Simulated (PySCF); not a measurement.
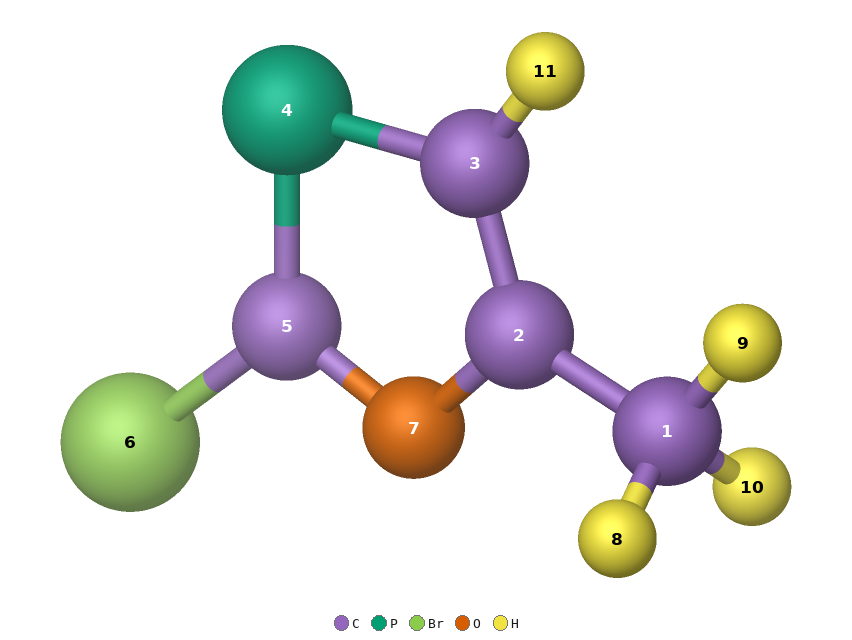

Numbered structure. Computed geometry: GFN2-xTB optimisation. No frequency run is at hand to confirm it as a minimum.

Give the bond lengths.

```
  bond  length (Å)     order
 C1–C2       1.488    single
 C1–H8       1.089    single
 C1–H9       1.085    single
C1–H10       1.089    single
 C2–C3       1.359  aromatic
 C2–O7       1.345  aromatic
 C3–P4       1.768  aromatic
C3–H11       1.073    single
 P4–C5       1.718  aromatic
C5–Br6       1.881    single
 C5–O7       1.339  aromatic
```

Timing: the TDDFT wB97X-D/def2-SVPD run behind this (11 atoms in its input) took 1.8 min of wall time on one thread (processor not recorded).
